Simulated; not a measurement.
# Molecular dynamics, with input and output: BN2H7O (part 1 of 3)

BN2H7O, computed with RKS r2SCAN-D4/def2-SVP.

It belongs to a series of runs on one base structure; here: dynamics from the highest image of the converged band. Figures and captions count atoms from 1; the log counts them from 0 in places.

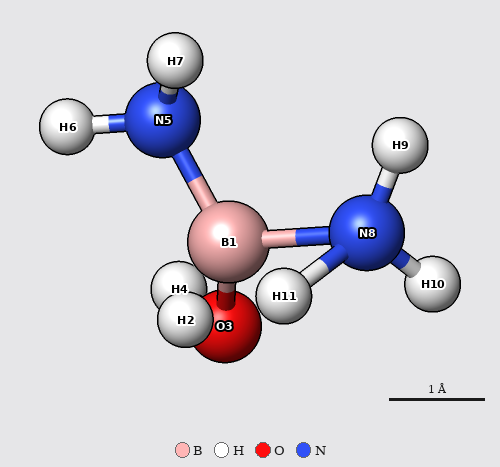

**Figure 1.** The input geometry (ball-and-stick view, seen at a tilt; atoms are numbered from 1 in the order of the input).

The input
```yaml
crystal:
  periodic: [false, false, false]
  atoms:
    - { symbol: B, position_ang: [-0.097527, 0.305487, 0.068647] }
    - { symbol: H, position_ang: [-0.382429, -0.225872, 1.427586] }
    - { symbol: O, position_ang: [1.206109, -0.130127, -0.203892] }
    - { symbol: H, position_ang: [1.245189, -0.564117, -1.062889] }
    - { symbol: "N", position_ang: [-1.183521, 0.02052, -0.867613] }
    - { symbol: H, position_ang: [-1.335929, -0.969887, -1.047766] }
    - { symbol: H, position_ang: [-2.087235, 0.430088, -0.645896] }
    - { symbol: "N", position_ang: [-0.128014, 1.790147, 0.647225] }
    - { symbol: H, position_ang: [-0.838628, 2.429157, 0.293666] }
    - { symbol: H, position_ang: [0.794195, 2.222502, 0.664566] }
    - { symbol: H, position_ang: [-0.340208, 0.8483, 1.493867] }
basis:
  gaussian: { orbitals: def2-SVP }
hamiltonian:
  xc: r2scan
  dispersion: d4
md:
  timestep: 0.5
  n_steps: 200
  ensemble: nve
  temperature: 100.0
  initial_velocities: maxwell_boltzmann
  seed: 2977
```

Launched with:
```bash
dft run input.yaml --threads 2 --pin off --max-ram 3072MiB --backend cpu --events-out ev --progress --plain --runs-dir out
```

Output
```
Engine: dft, aarch64-unknown-linux-gnu
Functional definition: r2SCAN
  parameter k0 = 0.174
  parameter k1 = 0.065
  parameter a1 = 4.9479
  exchange = r2scan_x(k0 = k0, k1 = k1, a1 = a1)
  correlation = r2scan_c
1047 factors; their error is unknown
mean field evaluation 1: about -5798.2830 eV, gradient 8.0e1 eV
mean field evaluation 2: about -5779.5957 eV, gradient 1.2e2 eV
mean field evaluation 4: about -5810.6955 eV, gradient 4.2e0 eV
mean field evaluation 8: about -5810.7376 eV, gradient 9.8e-2 eV
mean field evaluation 16: about -5810.6938 eV, gradient 8.6e-5 eV
mean field -5810.69382014 eV, -213.5390592604 hartree, gradient 8.5e-6 eV, S^2 0.000000; 0 other end points of the search recorded, 0 dependent functions left out
the calculation of the forces begins
reference -5810.69382907 eV, -213.5390595887 hartree; 17, 17 occupied and 74, 74 virtual orbitals, 1047 factors
md step     0: t =     0.00 fs  T =   100.0 K  F+E_penalty+E_count = -5810.73524239 eV  E_kin = 0.116334 eV  conserved = -5810.61890839 eV  (28 SCF iters)
these checks for a lower state are left out or cut short: starts, cluster_reference, orbital_swaps, neighbouring_geometries, increment
1047 factors; their error is unknown
mean field -5810.69158072 eV, -213.5389769631 hartree, gradient 1.5e-5 eV, S^2 0.000000; 0 other end points of the search recorded, 0 dependent functions left out
the calculation of the forces begins
reference -5810.69158964 eV, -213.5389772912 hartree; 17, 17 occupied and 74, 74 virtual orbitals, 1047 factors
md step     1: t =     0.50 fs  T =    98.0 K  F+E_penalty+E_count = -5810.73287031 eV  E_kin = 0.114010 eV  conserved = -5810.61886053 eV  (31 SCF iters)
[... from here on the SCF iterations and repeated set-up lines of each step are left out, up to the last step ...]
md step     2: t =     1.00 fs  T =    92.7 K  F+E_penalty+E_count = -5810.72662416 eV  E_kin = 0.107887 eV  conserved = -5810.61873720 eV  (31 SCF iters)
md step     3: t =     1.50 fs  T =    85.8 K  F+E_penalty+E_count = -5810.71843274 eV  E_kin = 0.099843 eV  conserved = -5810.61859010 eV  (31 SCF iters)
md step     4: t =     2.00 fs  T =    79.2 K  F+E_penalty+E_count = -5810.71060476 eV  E_kin = 0.092131 eV  conserved = -5810.61847357 eV  (32 SCF iters)
md step     5: t =     2.50 fs  T =    74.4 K  F+E_penalty+E_count = -5810.70497790 eV  E_kin = 0.086554 eV  conserved = -5810.61842352 eV  (32 SCF iters)
md step     6: t =     3.00 fs  T =    72.1 K  F+E_penalty+E_count = -5810.70234849 eV  E_kin = 0.083902 eV  conserved = -5810.61844666 eV  (32 SCF iters)
md step     7: t =     3.50 fs  T =    72.1 K  F+E_penalty+E_count = -5810.70236469 eV  E_kin = 0.083845 eV  conserved = -5810.61851967 eV  (32 SCF iters)
md step     8: t =     4.00 fs  T =    73.3 K  F+E_penalty+E_count = -5810.70389579 eV  E_kin = 0.085297 eV  conserved = -5810.61859857 eV  (32 SCF iters)
md step     9: t =     4.50 fs  T =    74.9 K  F+E_penalty+E_count = -5810.70572824 eV  E_kin = 0.087093 eV  conserved = -5810.61863545 eV  (32 SCF iters)
md step    10: t =     5.00 fs  T =    76.3 K  F+E_penalty+E_count = -5810.70731920 eV  E_kin = 0.088720 eV  conserved = -5810.61859876 eV  (32 SCF iters)
md step    11: t =     5.50 fs  T =    78.0 K  F+E_penalty+E_count = -5810.70928762 eV  E_kin = 0.090797 eV  conserved = -5810.61849040 eV  (31 SCF iters)
md step    12: t =     6.00 fs  T =    81.7 K  F+E_penalty+E_count = -5810.71337913 eV  E_kin = 0.095028 eV  conserved = -5810.61835104 eV  (30 SCF iters)
md step    13: t =     6.50 fs  T =    89.0 K  F+E_penalty+E_count = -5810.72183672 eV  E_kin = 0.103591 eV  conserved = -5810.61824600 eV  (31 SCF iters)
md step    14: t =     7.00 fs  T =   101.6 K  F+E_penalty+E_count = -5810.73640706 eV  E_kin = 0.118173 eV  conserved = -5810.61823378 eV  (30 SCF iters)
md step    15: t =     7.50 fs  T =   119.6 K  F+E_penalty+E_count = -5810.75746636 eV  E_kin = 0.139133 eV  conserved = -5810.61833345 eV  (30 SCF iters)
md step    16: t =     8.00 fs  T =   142.0 K  F+E_penalty+E_count = -5810.78375918 eV  E_kin = 0.165249 eV  conserved = -5810.61851061 eV  (30 SCF iters)
md step    17: t =     8.50 fs  T =   167.0 K  F+E_penalty+E_count = -5810.81295321 eV  E_kin = 0.194263 eV  conserved = -5810.61869048 eV  (30 SCF iters)
md step    18: t =     9.00 fs  T =   192.6 K  F+E_penalty+E_count = -5810.84280380 eV  E_kin = 0.224017 eV  conserved = -5810.61878707 eV  (29 SCF iters)
md step    19: t =     9.50 fs  T =   218.1 K  F+E_penalty+E_count = -5810.87246405 eV  E_kin = 0.253730 eV  conserved = -5810.61873434 eV  (31 SCF iters)
md step    20: t =    10.00 fs  T =   244.9 K  F+E_penalty+E_count = -5810.90343642 eV  E_kin = 0.284921 eV  conserved = -5810.61851567 eV  (31 SCF iters)
md step    21: t =    10.50 fs  T =   276.4 K  F+E_penalty+E_count = -5810.93969669 eV  E_kin = 0.321502 eV  conserved = -5810.61819443 eV  (31 SCF iters)
md step    22: t =    11.00 fs  T =   316.9 K  F+E_penalty+E_count = -5810.98656874 eV  E_kin = 0.368640 eV  conserved = -5810.61792861 eV  (31 SCF iters, 3 dispersion substeps)
md step    23: t =    11.50 fs  T =   369.9 K  F+E_penalty+E_count = -5811.04825463 eV  E_kin = 0.430333 eV  conserved = -5810.61792114 eV  (31 SCF iters, 3 dispersion substeps)
md step    24: t =    12.00 fs  T =   435.5 K  F+E_penalty+E_count = -5811.12488452 eV  E_kin = 0.506596 eV  conserved = -5810.61828900 eV  (31 SCF iters, 3 dispersion substeps)
md step    25: t =    12.50 fs  T =   508.9 K  F+E_penalty+E_count = -5811.21096716 eV  E_kin = 0.592016 eV  conserved = -5810.61895124 eV  (30 SCF iters, 3 dispersion substeps)
md step    26: t =    13.00 fs  T =   582.0 K  F+E_penalty+E_count = -5811.29675623 eV  E_kin = 0.677100 eV  conserved = -5810.61965580 eV  (31 SCF iters, 3 dispersion substeps)
md step    27: t =    13.50 fs  T =   646.3 K  F+E_penalty+E_count = -5811.37205369 eV  E_kin = 0.751913 eV  conserved = -5810.62014023 eV  (31 SCF iters, 3 dispersion substeps)
md step    28: t =    14.00 fs  T =   696.2 K  F+E_penalty+E_count = -5811.43014219 eV  E_kin = 0.809866 eV  conserved = -5810.62027626 eV  (30 SCF iters, 3 dispersion substeps)
md step    29: t =    14.50 fs  T =   730.3 K  F+E_penalty+E_count = -5811.46972537 eV  E_kin = 0.849627 eV  conserved = -5810.62009825 eV  (31 SCF iters, 3 dispersion substeps)
md step    30: t =    15.00 fs  T =   751.8 K  F+E_penalty+E_count = -5811.49439295 eV  E_kin = 0.874648 eV  conserved = -5810.61974523 eV  (31 SCF iters, 3 dispersion substeps)
md step    31: t =    15.50 fs  T =   766.0 K  F+E_penalty+E_count = -5811.51044894 eV  E_kin = 0.891071 eV  conserved = -5810.61937826 eV  (31 SCF iters, 3 dispersion substeps)
md step    32: t =    16.00 fs  T =   778.1 K  F+E_penalty+E_count = -5811.52435187 eV  E_kin = 0.905234 eV  conserved = -5810.61911836 eV  (31 SCF iters, 3 dispersion substeps)
md step    33: t =    16.50 fs  T =   792.3 K  F+E_penalty+E_count = -5811.54075674 eV  E_kin = 0.921737 eV  conserved = -5810.61901950 eV  (29 SCF iters, 3 dispersion substeps)
md step    34: t =    17.00 fs  T =   810.2 K  F+E_penalty+E_count = -5811.56158277 eV  E_kin = 0.942502 eV  conserved = -5810.61908029 eV  (30 SCF iters, 3 dispersion substeps)
md step    35: t =    17.50 fs  T =   831.0 K  F+E_penalty+E_count = -5811.58599718 eV  E_kin = 0.966737 eV  conserved = -5810.61926043 eV  (30 SCF iters, 3 dispersion substeps)
md step    36: t =    18.00 fs  T =   852.3 K  F+E_penalty+E_count = -5811.61103907 eV  E_kin = 0.991538 eV  conserved = -5810.61950064 eV  (30 SCF iters, 3 dispersion substeps)
md step    37: t =    18.50 fs  T =   870.6 K  F+E_penalty+E_count = -5811.63258489 eV  E_kin = 1.012853 eV  conserved = -5810.61973230 eV  (29 SCF iters, 3 dispersion substeps)
md step    38: t =    19.00 fs  T =   882.5 K  F+E_penalty+E_count = -5811.64648400 eV  E_kin = 1.026604 eV  conserved = -5810.61988047 eV  (30 SCF iters, 3 dispersion substeps)
md step    39: t =    19.50 fs  T =   885.3 K  F+E_penalty+E_count = -5811.64977214 eV  E_kin = 1.029894 eV  conserved = -5810.61987842 eV  (31 SCF iters, 3 dispersion substeps)
md step    40: t =    20.00 fs  T =   878.6 K  F+E_penalty+E_count = -5811.64175352 eV  E_kin = 1.022062 eV  conserved = -5810.61969168 eV  (30 SCF iters, 3 dispersion substeps)
md step    41: t =    20.50 fs  T =   864.1 K  F+E_penalty+E_count = -5811.62454937 eV  E_kin = 1.005192 eV  conserved = -5810.61935715 eV  (31 SCF iters, 3 dispersion substeps)
md step    42: t =    21.00 fs  T =   845.5 K  F+E_penalty+E_count = -5811.60258283 eV  E_kin = 0.983591 eV  conserved = -5810.61899202 eV  (30 SCF iters, 3 dispersion substeps)
md step    43: t =    21.50 fs  T =   827.0 K  F+E_penalty+E_count = -5811.58088100 eV  E_kin = 0.962134 eV  conserved = -5810.61874673 eV  (31 SCF iters, 3 dispersion substeps)
md step    44: t =    22.00 fs  T =   811.6 K  F+E_penalty+E_count = -5811.56289627 eV  E_kin = 0.944183 eV  conserved = -5810.61871329 eV  (31 SCF iters, 3 dispersion substeps)
md step    45: t =    22.50 fs  T =   799.7 K  F+E_penalty+E_count = -5811.54914793 eV  E_kin = 0.930284 eV  conserved = -5810.61886411 eV  (30 SCF iters, 3 dispersion substeps)
md step    46: t =    23.00 fs  T =   789.5 K  F+E_penalty+E_count = -5811.53757102 eV  E_kin = 0.918494 eV  conserved = -5810.61907663 eV  (30 SCF iters, 3 dispersion substeps)
md step    47: t =    23.50 fs  T =   778.8 K  F+E_penalty+E_count = -5811.52524191 eV  E_kin = 0.906019 eV  conserved = -5810.61922286 eV  (30 SCF iters, 3 dispersion substeps)
md step    48: t =    24.00 fs  T =   765.9 K  F+E_penalty+E_count = -5811.51023033 eV  E_kin = 0.890989 eV  conserved = -5810.61924162 eV  (31 SCF iters, 3 dispersion substeps)
md step    49: t =    24.50 fs  T =   750.7 K  F+E_penalty+E_count = -5811.49251281 eV  E_kin = 0.873362 eV  conserved = -5810.61915095 eV  (31 SCF iters, 3 dispersion substeps)
md step    50: t =    25.00 fs  T =   734.7 K  F+E_penalty+E_count = -5811.47372430 eV  E_kin = 0.854709 eV  conserved = -5810.61901491 eV  (31 SCF iters, 3 dispersion substeps)
md step    51: t =    25.50 fs  T =   719.7 K  F+E_penalty+E_count = -5811.45619848 eV  E_kin = 0.837295 eV  conserved = -5810.61890311 eV  (30 SCF iters, 3 dispersion substeps)
md step    52: t =    26.00 fs  T =   707.5 K  F+E_penalty+E_count = -5811.44189378 eV  E_kin = 0.823030 eV  conserved = -5810.61886424 eV  (31 SCF iters, 3 dispersion substeps)
md step    53: t =    26.50 fs  T =   698.6 K  F+E_penalty+E_count = -5811.43161435 eV  E_kin = 0.812696 eV  conserved = -5810.61891811 eV  (30 SCF iters, 3 dispersion substeps)
md step    54: t =    27.00 fs  T =   692.5 K  F+E_penalty+E_count = -5811.42468386 eV  E_kin = 0.805628 eV  conserved = -5810.61905604 eV  (29 SCF iters, 3 dispersion substeps)
md step    55: t =    27.50 fs  T =   687.5 K  F+E_penalty+E_count = -5811.41907451 eV  E_kin = 0.799829 eV  conserved = -5810.61924521 eV  (30 SCF iters, 3 dispersion substeps)
md step    56: t =    28.00 fs  T =   681.2 K  F+E_penalty+E_count = -5811.41194331 eV  E_kin = 0.792515 eV  conserved = -5810.61942835 eV  (30 SCF iters, 3 dispersion substeps)
md step    57: t =    28.50 fs  T =   671.4 K  F+E_penalty+E_count = -5811.40055835 eV  E_kin = 0.781030 eV  conserved = -5810.61952821 eV  (29 SCF iters, 3 dispersion substeps)
md step    58: t =    29.00 fs  T =   656.8 K  F+E_penalty+E_count = -5811.38351456 eV  E_kin = 0.764047 eV  conserved = -5810.61946765 eV  (29 SCF iters, 3 dispersion substeps)
md step    59: t =    29.50 fs  T =   638.4 K  F+E_penalty+E_count = -5811.36191172 eV  E_kin = 0.742705 eV  conserved = -5810.61920661 eV  (29 SCF iters, 3 dispersion substeps)
md step    60: t =    30.00 fs  T =   619.8 K  F+E_penalty+E_count = -5811.33988357 eV  E_kin = 0.721089 eV  conserved = -5810.61879491 eV  (30 SCF iters, 3 dispersion substeps)
md step    61: t =    30.50 fs  T =   606.3 K  F+E_penalty+E_count = -5811.32372314 eV  E_kin = 0.705329 eV  conserved = -5810.61839377 eV  (30 SCF iters, 3 dispersion substeps)
md step    62: t =    31.00 fs  T =   602.8 K  F+E_penalty+E_count = -5811.31940635 eV  E_kin = 0.701204 eV  conserved = -5810.61820265 eV  (29 SCF iters, 3 dispersion substeps)
md step    63: t =    31.50 fs  T =   611.4 K  F+E_penalty+E_count = -5811.32960519 eV  E_kin = 0.711272 eV  conserved = -5810.61833347 eV  (30 SCF iters, 3 dispersion substeps)
md step    64: t =    32.00 fs  T =   630.3 K  F+E_penalty+E_count = -5811.35204299 eV  E_kin = 0.733311 eV  conserved = -5810.61873171 eV  (29 SCF iters, 3 dispersion substeps)
md step    65: t =    32.50 fs  T =   654.3 K  F+E_penalty+E_count = -5811.38033669 eV  E_kin = 0.761123 eV  conserved = -5810.61921373 eV  (30 SCF iters, 3 dispersion substeps)
md step    66: t =    33.00 fs  T =   676.7 K  F+E_penalty+E_count = -5811.40677994 eV  E_kin = 0.787196 eV  conserved = -5810.61958436 eV  (30 SCF iters, 3 dispersion substeps)
md step    67: t =    33.50 fs  T =   692.5 K  F+E_penalty+E_count = -5811.42534060 eV  E_kin = 0.805605 eV  conserved = -5810.61973600 eV  (30 SCF iters, 3 dispersion substeps)
md step    68: t =    34.00 fs  T =   699.4 K  F+E_penalty+E_count = -5811.43336694 eV  E_kin = 0.813692 eV  conserved = -5810.61967479 eV  (29 SCF iters, 3 dispersion substeps)
md step    69: t =    34.50 fs  T =   698.1 K  F+E_penalty+E_count = -5811.43156195 eV  E_kin = 0.812076 eV  conserved = -5810.61948590 eV  (29 SCF iters, 3 dispersion substeps)
md step    70: t =    35.00 fs  T =   690.6 K  F+E_penalty+E_count = -5811.42271390 eV  E_kin = 0.803438 eV  conserved = -5810.61927551 eV  (29 SCF iters, 3 dispersion substeps)
md step    71: t =    35.50 fs  T =   679.9 K  F+E_penalty+E_count = -5811.41005470 eV  E_kin = 0.790932 eV  conserved = -5810.61912301 eV  (30 SCF iters, 3 dispersion substeps)
md step    72: t =    36.00 fs  T =   667.8 K  F+E_penalty+E_count = -5811.39599253 eV  E_kin = 0.776932 eV  conserved = -5810.61906016 eV  (30 SCF iters, 3 dispersion substeps)
md step    73: t =    36.50 fs  T =   655.4 K  F+E_penalty+E_count = -5811.38156187 eV  E_kin = 0.762485 eV  conserved = -5810.61907665 eV  (30 SCF iters, 3 dispersion substeps)
md step    74: t =    37.00 fs  T =   642.5 K  F+E_penalty+E_count = -5811.36654393 eV  E_kin = 0.747409 eV  conserved = -5810.61913498 eV  (30 SCF iters, 3 dispersion substeps)
md step    75: t =    37.50 fs  T =   628.3 K  F+E_penalty+E_count = -5811.35005475 eV  E_kin = 0.730876 eV  conserved = -5810.61917905 eV  (30 SCF iters, 3 dispersion substeps)
md step    76: t =    38.00 fs  T =   612.3 K  F+E_penalty+E_count = -5811.33143530 eV  E_kin = 0.712289 eV  conserved = -5810.61914587 eV  (30 SCF iters, 3 dispersion substeps)
md step    77: t =    38.50 fs  T =   595.0 K  F+E_penalty+E_count = -5811.31122991 eV  E_kin = 0.692238 eV  conserved = -5810.61899192 eV  (28 SCF iters, 3 dispersion substeps)
md step    78: t =    39.00 fs  T =   578.6 K  F+E_penalty+E_count = -5811.29181602 eV  E_kin = 0.673081 eV  conserved = -5810.61873551 eV  (30 SCF iters, 3 dispersion substeps)
md step    79: t =    39.50 fs  T =   566.1 K  F+E_penalty+E_count = -5811.27706496 eV  E_kin = 0.658584 eV  conserved = -5810.61848070 eV  (30 SCF iters, 3 dispersion substeps)
md step    80: t =    40.00 fs  T =   560.8 K  F+E_penalty+E_count = -5811.27073653 eV  E_kin = 0.652360 eV  conserved = -5810.61837688 eV  (30 SCF iters, 3 dispersion substeps)
md step    81: t =    40.50 fs  T =   563.7 K  F+E_penalty+E_count = -5811.27426339 eV  E_kin = 0.655747 eV  conserved = -5810.61851589 eV  (30 SCF iters, 3 dispersion substeps)
md step    82: t =    41.00 fs  T =   573.0 K  F+E_penalty+E_count = -5811.28545410 eV  E_kin = 0.666611 eV  conserved = -5810.61884333 eV  (30 SCF iters, 3 dispersion substeps)
md step    83: t =    41.50 fs  T =   584.7 K  F+E_penalty+E_count = -5811.29936589 eV  E_kin = 0.680189 eV  conserved = -5810.61917699 eV  (29 SCF iters, 3 dispersion substeps)
md step    84: t =    42.00 fs  T =   594.6 K  F+E_penalty+E_count = -5811.31106347 eV  E_kin = 0.691740 eV  conserved = -5810.61932332 eV  (30 SCF iters, 3 dispersion substeps)
md step    85: t =    42.50 fs  T =   601.1 K  F+E_penalty+E_count = -5811.31853048 eV  E_kin = 0.699328 eV  conserved = -5810.61920297 eV  (30 SCF iters, 3 dispersion substeps)
md step    86: t =    43.00 fs  T =   606.0 K  F+E_penalty+E_count = -5811.32385776 eV  E_kin = 0.704960 eV  conserved = -5810.61889729 eV  (30 SCF iters, 3 dispersion substeps)
md step    87: t =    43.50 fs  T =   613.2 K  F+E_penalty+E_count = -5811.33200180 eV  E_kin = 0.713411 eV  conserved = -5810.61859075 eV  (30 SCF iters, 3 dispersion substeps)
md step    88: t =    44.00 fs  T =   627.1 K  F+E_penalty+E_count = -5811.34796713 eV  E_kin = 0.729513 eV  conserved = -5810.61845405 eV  (30 SCF iters, 3 dispersion substeps)
```

Cost: a run of the r2SCAN-D4/def2-SVP dynamics calculation behind this (11 atoms in its input) took 4.2 min (wall time) on 2 threads of Intel Xeon Platinum 8581C (Emerald Rapids), with a peak memory of 0.16 GiB. The host was shared, and the program was a development build.
